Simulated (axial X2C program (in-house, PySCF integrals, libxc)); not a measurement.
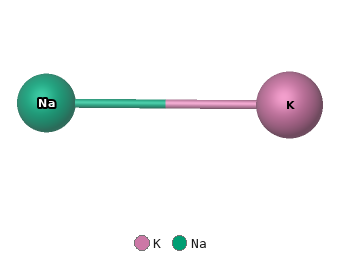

Fig. 1: The molecule at the reference distance of 3.536 Å.

## KNa: relativistic diatomic calculation

- system: KNa. The reference is closed-shell KNa; the roots are vertical excitation energies. The distance is the PBE0 minimum at charge 0.
- method: EOM-EE-CCSD, two-component X2C with atomic mean-field Coulomb and Gaunt terms, K dyall-acv3z, Na dyall-acv3z (cores contracted) (axial X2C program (in-house, PySCF integrals, libxc))

**Log**
```
two-component X2C + atomic mean field  HF
basis functions 188  fitting functions 775  grid points 5091
iter        total energy     max residual
   1       -763.336224232     2.62e-01
   2       -763.402514224     4.84e-03
   3       -763.402972159     1.27e-03
   4       -763.403026431     7.51e-04
   5       -763.403029851     2.30e-04
   6       -763.403030190     2.13e-05
   7       -763.403030217     9.74e-06
   8       -763.403030219     1.65e-06
converged
one-electron -1117.62567121  Coulomb 369.98265024  exact exchange -46.90910163  xc functional 0.00000000  nuclear repulsion 31.27772542  atomic mean-field constant -0.12863303
correlated 18  virtual 296  natural virtual 84  E(MP2) -0.526632039  MP2 remainder -0.130108833
iter   CCSD correlation   residual
   1     -0.412711164   1.47e-01
   2     -0.419788763   6.80e-02
   3     -0.419559554   1.68e-02
   4     -0.419469811   5.83e-03
   5     -0.419492308   1.88e-03
   6     -0.419482124   6.85e-04
   7     -0.419485904   2.94e-04
   8     -0.419488068   1.44e-04
   9     -0.419487212   5.75e-05
  10     -0.419487295   1.99e-05
  11     -0.419487135   6.76e-06
  12     -0.419487164   2.24e-06
  13     -0.419487182   7.18e-07
(T) -0.0031716866524238896  T1 0.0135  D1 0.0393  max T2 0.093
EOM-EE-CCSD roots
2*Omega      energy/Eh   energy/eV  one-particle weight
    0       0.03159776      0.8598      0.973
    0       0.05196445      1.4140      0.962
    0       0.05196523      1.4140      0.962
    0       0.05986167      1.6289      0.846
    0       0.07637941      2.0784      0.959
    2       0.03159782      0.8598      0.973
    2       0.05203562      1.4160      0.962
    2       0.07637876      2.0784      0.959
    2       0.08078096      2.1982      0.866
    4       0.05210624      1.4179      0.962
    4       0.10055404      2.7362      0.929
    4       0.11009127      2.9957      0.731
    6       0.11723650      3.1902      0.942
```

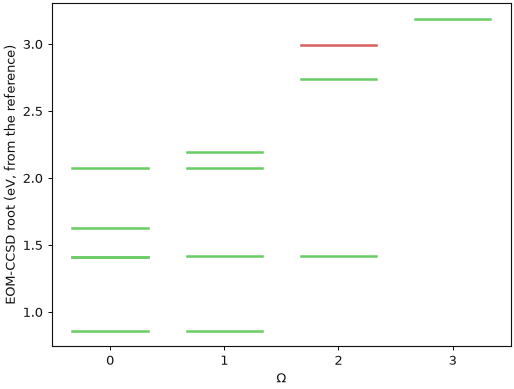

Fig. 2: EOM-CCSD roots by Ω at 3.54 Å; roots whose one-particle weight is under 0.8 have the second colour. The lowest has Ω = 0 and lies at 0.860 eV, with one-particle weight 0.97. 1 of the 13 roots are less well described at this level.

**Input**
```
{"zs": [19, 11], "q": 0, "bas": ["dyall-acv3z", "dyall-acv3z"], "r0": 3.51, "eom": "ee", "thr": -2.0, "nmax": 88}
```

The line is the task of a batch: nuclear charges, charge, bases, a first guess of the distance and further settings. This report covers the levels named above. The log is that of the reference distance 3.536 Å.

The run was one of a batch that the task file lists, launched with:
```bash
python <driver script> task.json out
```

**Results in brief**

```tsv
quantity	value
outcome	converged
HF energy of the reference KNa	−763.40303 hartree
MP2 energy of the reference KNa	−763.92966 hartree
CCSD energy of the reference KNa (with the MP2 share of the virtual spinors left out of the coupled-cluster step)	−763.95263 hartree
CCSD(T) energy of the reference KNa	−763.95580 hartree
T1 diagnostic (spinor form; for a closed shell √2 times the usual value)	0.014
hardware	1 thread of Arm Neoverse N1, 98 GiB of memory available, shared host
wall time	2.1 min
peak memory	1.1 GiB
```
